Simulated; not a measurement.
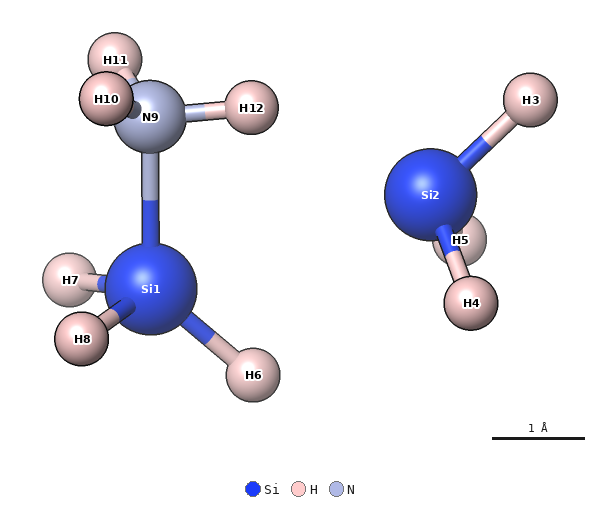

**Figure 1.** The structure as given in the input (ball-and-stick view, seen at a tilt; atoms are numbered from 1 in the order of the input).

# Molecular dynamics, with input and output: Si2NH9 (part 1 of 3)

- system: Si2NH9
- method: RKS PBE/6-31G*

It belongs to a series of runs on one base structure; here: dynamics from the highest image of the converged band. Figures and captions count atoms from 1; the log counts them from 0 in places.

Input file:
```yaml
crystal:
  periodic: [false, false, false]
  atoms:
    - { symbol: Si, position_ang: [-0.347584, 0.12, -0.196565] }
    - { symbol: Si, position_ang: [-0.071781, -0.059771, 3.005206] }
    - { symbol: H, position_ang: [-0.605872, -0.215894, 4.419579] }
    - { symbol: H, position_ang: [1.03095, -1.103059, 2.932603] }
    - { symbol: H, position_ang: [0.725133, 1.232786, 3.08174] }
    - { symbol: H, position_ang: [0.997918, 0.225067, 0.435514] }
    - { symbol: H, position_ang: [-0.595643, 1.374042, -0.976592] }
    - { symbol: H, position_ang: [-0.352482, -1.075863, -1.098356] }
    - { symbol: "N", position_ang: [-2.124995, -0.102126, 0.559989] }
    - { symbol: H, position_ang: [-2.640951, -0.931082, 0.212461] }
    - { symbol: H, position_ang: [-2.720699, 0.738171, 0.457992] }
    - { symbol: H, position_ang: [-1.779395, -0.202273, 1.610528] }
basis:
  gaussian: { orbitals: "6-31G*" }
hamiltonian:
  xc: pbe
md:
  timestep: 0.5
  n_steps: 200
  ensemble: nve
  temperature: 300.0
  initial_velocities: maxwell_boltzmann
  seed: 3442
```

Run on 1 thread of Arm Neoverse V2, 24 GiB of memory available, shared host.

Run as:
```bash
dft run input.yaml --threads 1 --pin off --max-ram 2048MiB --backend cpu --events-out ev --progress --plain --runs-dir out
```

What the program printed:
```
Engine: dft, aarch64-unknown-linux-gnu
Functional definition: PBE
  parameter kappa = 0.804
  parameter beta = 0.06672455060314922
  exchange = pbe_x(kappa = kappa, mu = beta*pi^2/3)
  correlation = pbe_c(beta = beta)
1004 factors; their error is unknown
mean field evaluation 1: about -17372.7451 eV, gradient 4.8e1 eV
mean field evaluation 2: about -17365.0904 eV, gradient 7.4e1 eV
mean field evaluation 4: about -17377.9666 eV, gradient 2.8e0 eV
mean field evaluation 8: about -17377.9231 eV, gradient 1.7e-1 eV
mean field evaluation 16: about -17377.9232 eV, gradient 4.2e-5 eV
mean field -17377.92320609 eV, -638.6268986446 hartree, gradient 4.2e-5 eV, S^2 0.000000; 0 other end points of the search recorded, 0 dependent functions left out
the calculation of the forces begins
reference -17377.92324730 eV, -638.6269001590 hartree; 22, 22 occupied and 49, 49 virtual orbitals, 1004 factors
md step     0: t =     0.00 fs  T =   300.0 K  F+E_penalty+E_count = -17377.92320609 eV  E_kin = 0.387780 eV  conserved = -17377.53542610 eV  (26 SCF iters)
these checks for a lower state are left out or cut short: starts, cluster_reference, orbital_swaps, neighbouring_geometries, increment
1004 factors; their error is unknown
mean field -17377.91502153 eV, -638.6265978672 hartree, gradient 2.5e-5 eV, S^2 0.000000; 0 other end points of the search recorded, 0 dependent functions left out
the calculation of the forces begins
reference -17377.91506273 eV, -638.6265993815 hartree; 22, 22 occupied and 49, 49 virtual orbitals, 1004 factors
md step     1: t =     0.50 fs  T =   293.8 K  F+E_penalty+E_count = -17377.91502153 eV  E_kin = 0.379752 eV  conserved = -17377.53526938 eV  (29 SCF iters)
[... from here on the SCF iterations and repeated set-up lines of each step are left out, up to the last step ...]
md step     2: t =     1.00 fs  T =   276.5 K  F+E_penalty+E_count = -17377.89228742 eV  E_kin = 0.357346 eV  conserved = -17377.53494141 eV  (29 SCF iters)
md step     3: t =     1.50 fs  T =   251.8 K  F+E_penalty+E_count = -17377.85999139 eV  E_kin = 0.325453 eV  conserved = -17377.53453821 eV  (29 SCF iters)
md step     4: t =     2.00 fs  T =   224.5 K  F+E_penalty+E_count = -17377.82435325 eV  E_kin = 0.290186 eV  conserved = -17377.53416716 eV  (30 SCF iters)
md step     5: t =     2.50 fs  T =   199.0 K  F+E_penalty+E_count = -17377.79114748 eV  E_kin = 0.257236 eV  conserved = -17377.53391108 eV  (31 SCF iters)
md step     6: t =     3.00 fs  T =   178.4 K  F+E_penalty+E_count = -17377.76438836 eV  E_kin = 0.230582 eV  conserved = -17377.53380600 eV  (31 SCF iters)
md step     7: t =     3.50 fs  T =   164.0 K  F+E_penalty+E_count = -17377.74576521 eV  E_kin = 0.211933 eV  conserved = -17377.53383235 eV  (30 SCF iters)
md step     8: t =     4.00 fs  T =   155.5 K  F+E_penalty+E_count = -17377.73490775 eV  E_kin = 0.200970 eV  conserved = -17377.53393763 eV  (31 SCF iters)
md step     9: t =     4.50 fs  T =   151.7 K  F+E_penalty+E_count = -17377.73018767 eV  E_kin = 0.196125 eV  conserved = -17377.53406260 eV  (31 SCF iters)
md step    10: t =     5.00 fs  T =   151.2 K  F+E_penalty+E_count = -17377.72964481 eV  E_kin = 0.195482 eV  conserved = -17377.53416238 eV  (30 SCF iters)
md step    11: t =     5.50 fs  T =   152.8 K  F+E_penalty+E_count = -17377.73170507 eV  E_kin = 0.197489 eV  conserved = -17377.53421631 eV  (31 SCF iters)
md step    12: t =     6.00 fs  T =   155.7 K  F+E_penalty+E_count = -17377.73551826 eV  E_kin = 0.201287 eV  conserved = -17377.53423107 eV  (31 SCF iters)
md step    13: t =     6.50 fs  T =   159.8 K  F+E_penalty+E_count = -17377.74085536 eV  E_kin = 0.206616 eV  conserved = -17377.53423906 eV  (31 SCF iters)
md step    14: t =     7.00 fs  T =   165.0 K  F+E_penalty+E_count = -17377.74759852 eV  E_kin = 0.213311 eV  conserved = -17377.53428748 eV  (31 SCF iters)
md step    15: t =     7.50 fs  T =   170.7 K  F+E_penalty+E_count = -17377.75501901 eV  E_kin = 0.220607 eV  conserved = -17377.53441159 eV  (31 SCF iters)
md step    16: t =     8.00 fs  T =   175.3 K  F+E_penalty+E_count = -17377.76124800 eV  E_kin = 0.226641 eV  conserved = -17377.53460652 eV  (29 SCF iters)
md step    17: t =     8.50 fs  T =   176.8 K  F+E_penalty+E_count = -17377.76337726 eV  E_kin = 0.228564 eV  conserved = -17377.53481328 eV  (27 SCF iters)
md step    18: t =     9.00 fs  T =   172.9 K  F+E_penalty+E_count = -17377.75836737 eV  E_kin = 0.223428 eV  conserved = -17377.53493917 eV  (29 SCF iters)
md step    19: t =     9.50 fs  T =   162.1 K  F+E_penalty+E_count = -17377.74446004 eV  E_kin = 0.209560 eV  conserved = -17377.53490035 eV  (30 SCF iters)
md step    20: t =    10.00 fs  T =   145.3 K  F+E_penalty+E_count = -17377.72245004 eV  E_kin = 0.187786 eV  conserved = -17377.53466436 eV  (30 SCF iters)
md step    21: t =    10.50 fs  T =   125.2 K  F+E_penalty+E_count = -17377.69616840 eV  E_kin = 0.161898 eV  conserved = -17377.53427087 eV  (31 SCF iters)
md step    22: t =    11.00 fs  T =   106.8 K  F+E_penalty+E_count = -17377.67184075 eV  E_kin = 0.138013 eV  conserved = -17377.53382810 eV  (31 SCF iters)
md step    23: t =    11.50 fs  T =    95.1 K  F+E_penalty+E_count = -17377.65641110 eV  E_kin = 0.122934 eV  conserved = -17377.53347669 eV  (31 SCF iters)
md step    24: t =    12.00 fs  T =    94.4 K  F+E_penalty+E_count = -17377.65536992 eV  E_kin = 0.122032 eV  conserved = -17377.53333757 eV  (30 SCF iters)
md step    25: t =    12.50 fs  T =   106.3 K  F+E_penalty+E_count = -17377.67089234 eV  E_kin = 0.137431 eV  conserved = -17377.53346178 eV  (31 SCF iters)
md step    26: t =    13.00 fs  T =   129.4 K  F+E_penalty+E_count = -17377.70104556 eV  E_kin = 0.167236 eV  conserved = -17377.53380960 eV  (31 SCF iters)
md step    27: t =    13.50 fs  T =   159.5 K  F+E_penalty+E_count = -17377.74038242 eV  E_kin = 0.206111 eV  conserved = -17377.53427131 eV  (29 SCF iters)
md step    28: t =    14.00 fs  T =   191.0 K  F+E_penalty+E_count = -17377.78162301 eV  E_kin = 0.246910 eV  conserved = -17377.53471321 eV  (29 SCF iters)
md step    29: t =    14.50 fs  T =   218.7 K  F+E_penalty+E_count = -17377.81772490 eV  E_kin = 0.282699 eV  conserved = -17377.53502578 eV  (29 SCF iters)
md step    30: t =    15.00 fs  T =   238.7 K  F+E_penalty+E_count = -17377.84362882 eV  E_kin = 0.308482 eV  conserved = -17377.53514683 eV  (29 SCF iters)
md step    31: t =    15.50 fs  T =   249.3 K  F+E_penalty+E_count = -17377.85726570 eV  E_kin = 0.322197 eV  conserved = -17377.53506903 eV  (28 SCF iters)
md step    32: t =    16.00 fs  T =   251.3 K  F+E_penalty+E_count = -17377.85969481 eV  E_kin = 0.324859 eV  conserved = -17377.53483560 eV  (28 SCF iters)
md step    33: t =    16.50 fs  T =   247.5 K  F+E_penalty+E_count = -17377.85443468 eV  E_kin = 0.319906 eV  conserved = -17377.53452831 eV  (29 SCF iters)
md step    34: t =    17.00 fs  T =   241.3 K  F+E_penalty+E_count = -17377.84618413 eV  E_kin = 0.311939 eV  conserved = -17377.53424487 eV  (29 SCF iters)
md step    35: t =    17.50 fs  T =   236.1 K  F+E_penalty+E_count = -17377.83930256 eV  E_kin = 0.305238 eV  conserved = -17377.53406449 eV  (29 SCF iters)
md step    36: t =    18.00 fs  T =   234.1 K  F+E_penalty+E_count = -17377.83657693 eV  E_kin = 0.302558 eV  conserved = -17377.53401887 eV  (26 SCF iters)
md step    37: t =    18.50 fs  T =   235.7 K  F+E_penalty+E_count = -17377.83874242 eV  E_kin = 0.304663 eV  conserved = -17377.53407907 eV  (30 SCF iters)
md step    38: t =    19.00 fs  T =   240.4 K  F+E_penalty+E_count = -17377.84491115 eV  E_kin = 0.310734 eV  conserved = -17377.53417667 eV  (30 SCF iters)
md step    39: t =    19.50 fs  T =   247.1 K  F+E_penalty+E_count = -17377.85360948 eV  E_kin = 0.319369 eV  conserved = -17377.53424058 eV  (29 SCF iters)
md step    40: t =    20.00 fs  T =   255.0 K  F+E_penalty+E_count = -17377.86387175 eV  E_kin = 0.329642 eV  conserved = -17377.53422964 eV  (29 SCF iters)
md step    41: t =    20.50 fs  T =   264.4 K  F+E_penalty+E_count = -17377.87587538 eV  E_kin = 0.341725 eV  conserved = -17377.53415018 eV  (29 SCF iters)
md step    42: t =    21.00 fs  T =   276.0 K  F+E_penalty+E_count = -17377.89084091 eV  E_kin = 0.356788 eV  conserved = -17377.53405293 eV  (30 SCF iters)
md step    43: t =    21.50 fs  T =   291.1 K  F+E_penalty+E_count = -17377.91024380 eV  E_kin = 0.376233 eV  conserved = -17377.53401108 eV  (29 SCF iters)
md step    44: t =    22.00 fs  T =   309.9 K  F+E_penalty+E_count = -17377.93469772 eV  E_kin = 0.400614 eV  conserved = -17377.53408346 eV  (29 SCF iters)
md step    45: t =    22.50 fs  T =   331.7 K  F+E_penalty+E_count = -17377.96306930 eV  E_kin = 0.428789 eV  conserved = -17377.53428027 eV  (29 SCF iters)
md step    46: t =    23.00 fs  T =   354.1 K  F+E_penalty+E_count = -17377.99232047 eV  E_kin = 0.457764 eV  conserved = -17377.53455645 eV  (29 SCF iters)
md step    47: t =    23.50 fs  T =   374.0 K  F+E_penalty+E_count = -17378.01820570 eV  E_kin = 0.483376 eV  conserved = -17377.53482970 eV  (28 SCF iters)
md step    48: t =    24.00 fs  T =   388.0 K  F+E_penalty+E_count = -17378.03654421 eV  E_kin = 0.501531 eV  conserved = -17377.53501353 eV  (28 SCF iters)
md step    49: t =    24.50 fs  T =   394.2 K  F+E_penalty+E_count = -17378.04457212 eV  E_kin = 0.509528 eV  conserved = -17377.53504419 eV  (28 SCF iters)
md step    50: t =    25.00 fs  T =   392.3 K  F+E_penalty+E_count = -17378.04194626 eV  E_kin = 0.507051 eV  conserved = -17377.53489510 eV  (28 SCF iters)
md step    51: t =    25.50 fs  T =   384.2 K  F+E_penalty+E_count = -17378.03114497 eV  E_kin = 0.496559 eV  conserved = -17377.53458571 eV  (28 SCF iters)
md step    52: t =    26.00 fs  T =   373.6 K  F+E_penalty+E_count = -17378.01713431 eV  E_kin = 0.482951 eV  conserved = -17377.53418373 eV  (29 SCF iters)
md step    53: t =    26.50 fs  T =   365.5 K  F+E_penalty+E_count = -17378.00627808 eV  E_kin = 0.472483 eV  conserved = -17377.53379549 eV  (28 SCF iters)
md step    54: t =    27.00 fs  T =   364.5 K  F+E_penalty+E_count = -17378.00466376 eV  E_kin = 0.471126 eV  conserved = -17377.53353769 eV  (28 SCF iters)
md step    55: t =    27.50 fs  T =   373.5 K  F+E_penalty+E_count = -17378.01630219 eV  E_kin = 0.482809 eV  conserved = -17377.53349348 eV  (27 SCF iters)
md step    56: t =    28.00 fs  T =   393.2 K  F+E_penalty+E_count = -17378.04186637 eV  E_kin = 0.508191 eV  conserved = -17377.53367491 eV  (28 SCF iters)
md step    57: t =    28.50 fs  T =   421.3 K  F+E_penalty+E_count = -17378.07852687 eV  E_kin = 0.544512 eV  conserved = -17377.53401477 eV  (28 SCF iters)
md step    58: t =    29.00 fs  T =   453.8 K  F+E_penalty+E_count = -17378.12100048 eV  E_kin = 0.586607 eV  conserved = -17377.53439334 eV  (29 SCF iters)
md step    59: t =    29.50 fs  T =   486.4 K  F+E_penalty+E_count = -17378.16339765 eV  E_kin = 0.628710 eV  conserved = -17377.53468809 eV  (28 SCF iters)
md step    60: t =    30.00 fs  T =   515.5 K  F+E_penalty+E_count = -17378.20111553 eV  E_kin = 0.666294 eV  conserved = -17377.53482118 eV  (28 SCF iters)
md step    61: t =    30.50 fs  T =   539.4 K  F+E_penalty+E_count = -17378.23202829 eV  E_kin = 0.697238 eV  conserved = -17377.53479027 eV  (28 SCF iters)
md step    62: t =    31.00 fs  T =   558.5 K  F+E_penalty+E_count = -17378.25652871 eV  E_kin = 0.721866 eV  conserved = -17377.53466227 eV  (28 SCF iters)
md step    63: t =    31.50 fs  T =   574.0 K  F+E_penalty+E_count = -17378.27651941 eV  E_kin = 0.741988 eV  conserved = -17377.53453120 eV  (28 SCF iters)
md step    64: t =    32.00 fs  T =   587.6 K  F+E_penalty+E_count = -17378.29398886 eV  E_kin = 0.759525 eV  conserved = -17377.53446365 eV  (28 SCF iters)
md step    65: t =    32.50 fs  T =   600.0 K  F+E_penalty+E_count = -17378.30999633 eV  E_kin = 0.775531 eV  conserved = -17377.53446574 eV  (28 SCF iters)
md step    66: t =    33.00 fs  T =   611.2 K  F+E_penalty+E_count = -17378.32455341 eV  E_kin = 0.790059 eV  conserved = -17377.53449483 eV  (28 SCF iters)
md step    67: t =    33.50 fs  T =   621.0 K  F+E_penalty+E_count = -17378.33725575 eV  E_kin = 0.802760 eV  conserved = -17377.53449553 eV  (29 SCF iters)
md step    68: t =    34.00 fs  T =   629.5 K  F+E_penalty+E_count = -17378.34812546 eV  E_kin = 0.813693 eV  conserved = -17377.53443279 eV  (28 SCF iters)
md step    69: t =    34.50 fs  T =   637.4 K  F+E_penalty+E_count = -17378.35817333 eV  E_kin = 0.823872 eV  conserved = -17377.53430087 eV  (28 SCF iters)
md step    70: t =    35.00 fs  T =   646.3 K  F+E_penalty+E_count = -17378.36950134 eV  E_kin = 0.835380 eV  conserved = -17377.53412095 eV  (27 SCF iters)
md step    71: t =    35.50 fs  T =   658.4 K  F+E_penalty+E_count = -17378.38497725 eV  E_kin = 0.851044 eV  conserved = -17377.53393285 eV  (27 SCF iters)
md step    72: t =    36.00 fs  T =   676.0 K  F+E_penalty+E_count = -17378.40758358 eV  E_kin = 0.873793 eV  conserved = -17377.53379044 eV  (28 SCF iters)
md step    73: t =    36.50 fs  T =   700.8 K  F+E_penalty+E_count = -17378.43954901 eV  E_kin = 0.905799 eV  conserved = -17377.53375026 eV  (28 SCF iters)
md step    74: t =    37.00 fs  T =   733.1 K  F+E_penalty+E_count = -17378.48146736 eV  E_kin = 0.947618 eV  conserved = -17377.53384930 eV  (29 SCF iters)
md step    75: t =    37.50 fs  T =   771.8 K  F+E_penalty+E_count = -17378.53173689 eV  E_kin = 0.997652 eV  conserved = -17377.53408477 eV  (28 SCF iters)
md step    76: t =    38.00 fs  T =   814.0 K  F+E_penalty+E_count = -17378.58663702 eV  E_kin = 1.052232 eV  conserved = -17377.53440525 eV  (28 SCF iters)
md step    77: t =    38.50 fs  T =   856.0 K  F+E_penalty+E_count = -17378.64115517 eV  E_kin = 1.106431 eV  conserved = -17377.53472394 eV  (28 SCF iters)
md step    78: t =    39.00 fs  T =   893.9 K  F+E_penalty+E_count = -17378.69035044 eV  E_kin = 1.155401 eV  conserved = -17377.53494907 eV  (28 SCF iters)
md step    79: t =    39.50 fs  T =   925.1 K  F+E_penalty+E_count = -17378.73078318 eV  E_kin = 1.195765 eV  conserved = -17377.53501855 eV  (28 SCF iters)
md step    80: t =    40.00 fs  T =   948.9 K  F+E_penalty+E_count = -17378.76145787 eV  E_kin = 1.226528 eV  conserved = -17377.53492969 eV  (28 SCF iters)
md step    81: t =    40.50 fs  T =   966.4 K  F+E_penalty+E_count = -17378.78384896 eV  E_kin = 1.249108 eV  conserved = -17377.53474058 eV  (28 SCF iters)
md step    82: t =    41.00 fs  T =   979.8 K  F+E_penalty+E_count = -17378.80098060 eV  E_kin = 1.266438 eV  conserved = -17377.53454213 eV  (28 SCF iters)
md step    83: t =    41.50 fs  T =   991.5 K  F+E_penalty+E_count = -17378.81603214 eV  E_kin = 1.281628 eV  conserved = -17377.53440412 eV  (28 SCF iters)
md step    84: t =    42.00 fs  T =  1003.3 K  F+E_penalty+E_count = -17378.83125657 eV  E_kin = 1.296916 eV  conserved = -17377.53434065 eV  (28 SCF iters)
md step    85: t =    42.50 fs  T =  1016.1 K  F+E_penalty+E_count = -17378.84773284 eV  E_kin = 1.313415 eV  conserved = -17377.53431768 eV  (28 SCF iters)
md step    86: t =    43.00 fs  T =  1030.1 K  F+E_penalty+E_count = -17378.86584283 eV  E_kin = 1.331549 eV  conserved = -17377.53429368 eV  (28 SCF iters)
md step    87: t =    43.50 fs  T =  1045.7 K  F+E_penalty+E_count = -17378.88590725 eV  E_kin = 1.351656 eV  conserved = -17377.53425160 eV  (28 SCF iters)
```

Run time: the PBE/6-31G* dynamics run behind this (12 atoms in its input) needed 8 min of wall time on one thread of Arm Neoverse V2. The machine was shared with other jobs. The program was a development build.
